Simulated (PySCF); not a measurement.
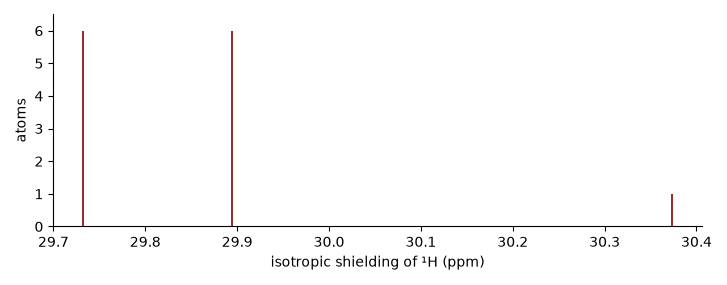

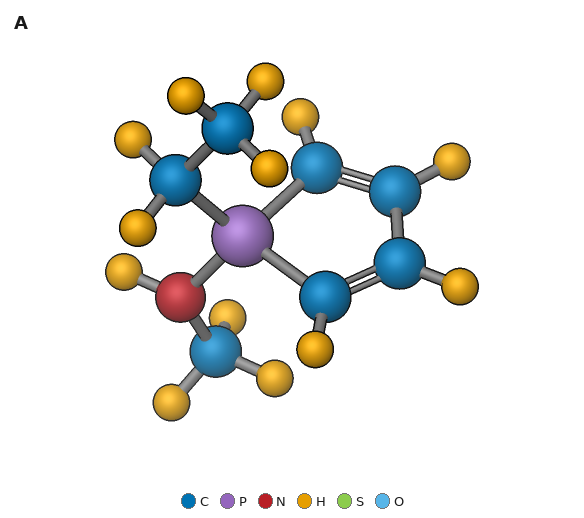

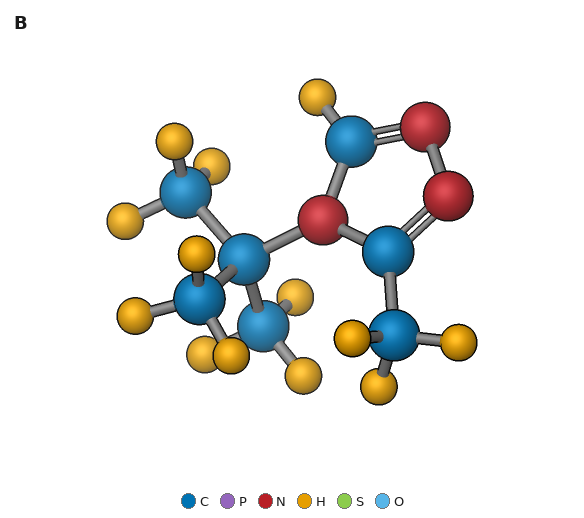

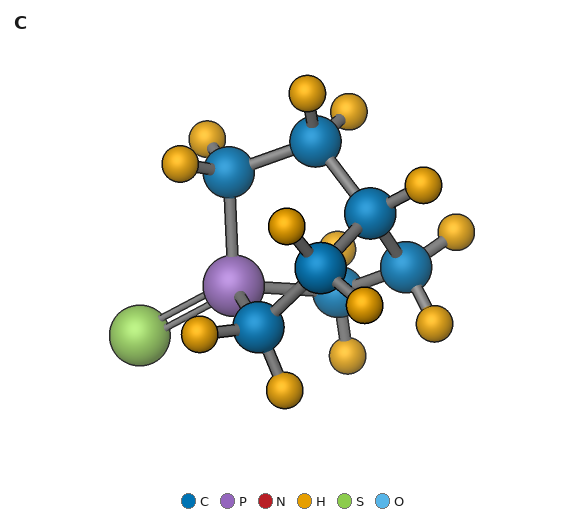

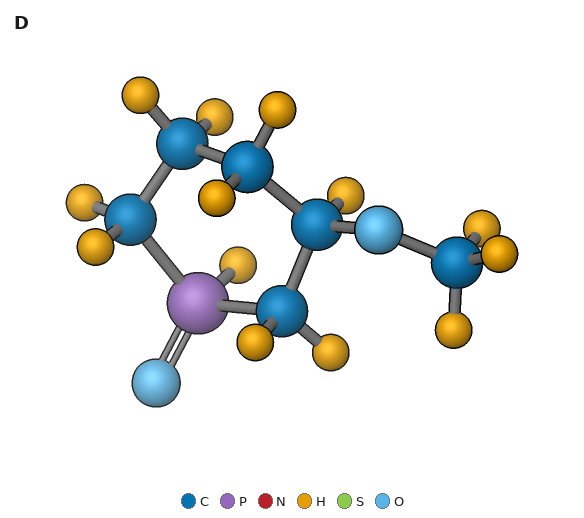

The sticks are computed shieldings of one of the molecules, for one fixed geometry (GFN2-xTB) with near-equal lines merged to their mean. Low shielding means a high chemical shift. Method: GIAO PBE0/pcSseg-1 NMR shielding, non-relativistic, gas phase (PySCF 2.14.0).

### Which molecule gives this pattern?

C, `S=P12CCC(CC1)CC2`. Its 13 H atoms give lines at 29.73 (6 atoms), 29.89 (6 atoms), 30.37 ppm.

The geometry is semi-empirical. Around P such bond lengths and angles can be off by a tenth of an ångström or more and by several degrees, and values that hang on the shape move with them.

Time and hardware: 4 timed runs behind this (PBE0/pcSseg-1 NMR shielding; inputs of 22 to 23 atoms) needed 42 to 52 s of wall time each, on one thread of Arm Neoverse V2 (where recorded). Some hosts were shared with other jobs.
